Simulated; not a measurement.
**BCaO (SMILES O=[B][Ca]) (doublet): density, localisation and related maps**

```xyz
3

B     0.0000    0.0000   -0.4526
Ca    0.0000    0.0000    2.1193
O     0.0000    0.0000   -1.6666
```

Geometry: PBE0-D3(BJ)/pcseg-1.

Theory: isolated molecule in a Gaussian basis; Kohn-Sham density functional theory, functional PBE0.

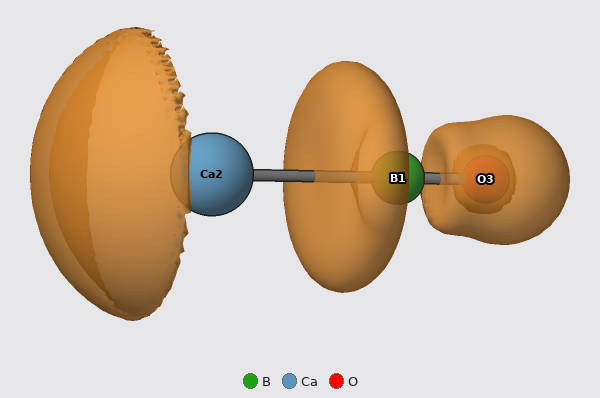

Figure 1. Isosurface of the electron localisation function at 0.75 (orange), seen from one side. Only the valence region is drawn (cores and ρ < 0.01 e/Å³ removed).

What do the ELF domains correspond to?

Answer. The ELF exceeds this value in one lobe of the valence shell of B pointing towards Ca (polar bonds), one region on O in which the atom's valence shell and bonds are merged and one region wrapped around Ca (its valence shell). Along the contacts the grid gives the following. B–O (1.21 Å): the ELF peaks at about 0.85 between the atoms (a polar covalent bond). Ca–B (2.57 Å): the ELF peaks at about 1 in the valence shell of B, 0.8 Å from its nucleus, and is about 0.50 at the midpoint.

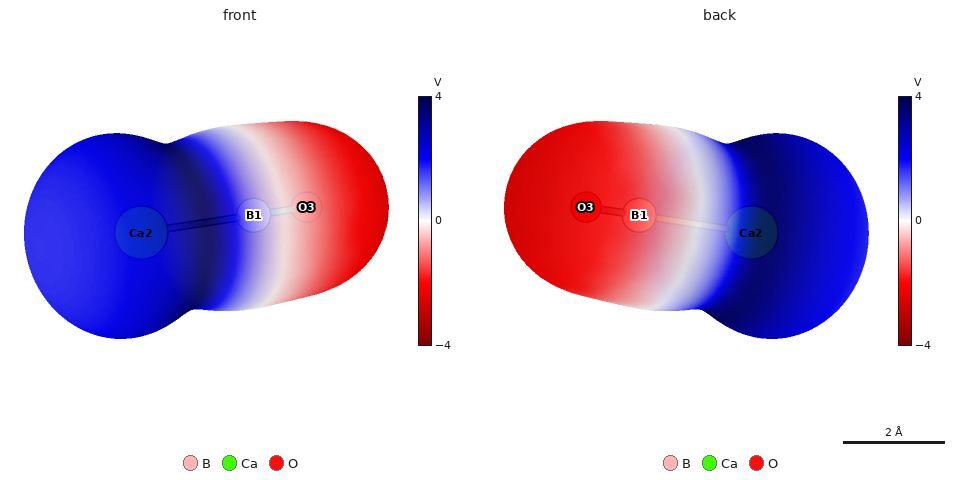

Figure 2. The electrostatic potential painted on the density surface at 0.002 e/bohr³, seen from the front and from behind; red is negative and blue positive.

Describe the electrostatic potential map.

Answer. The most negative region (about −2.5 V) lies over O3, the most positive (about +3.8 V) over Ca2. O3 is a likely acceptor of a hydrogen bond.

How polar is the molecule by this calculation?

Answer. Its dipole moment is 6.38 D.

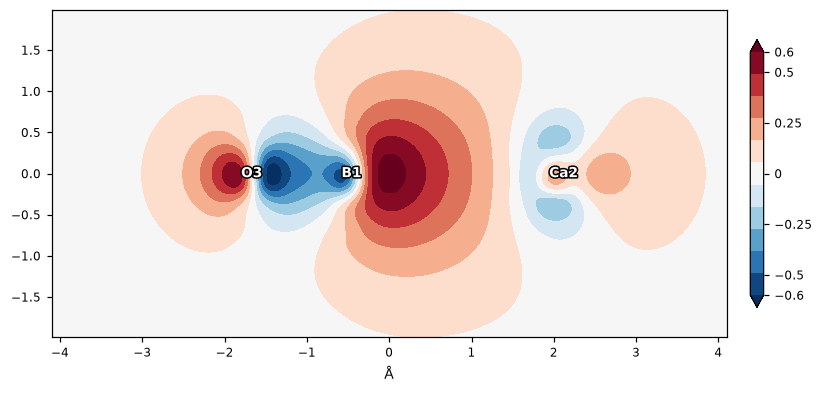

Figure 3. The HOMO−1 (α) on a plane that holds the molecular axis (values in Å⁻³ᐟ²; the overall sign is arbitrary).

What is the character of this orbital?

Answer. By Hirshfeld shares it lies mainly on B1 (about 60 %), Ca2 (about 25 %) and O3 (about 10 %); it is of σ type. Its energy is −7.77 eV.

Time and hardware: the run behind this (3 atoms in its input) took 17 s of wall time on one thread of Intel Xeon Platinum 8259CL (Skylake/Cascade Lake). Command: `dft run input.yaml --threads 1 --pin off --max-ram 2610MiB --events-out events.jsonl --progress --plain --runs-dir runs`. The host was shared, so the time is rough. The program was a development build.
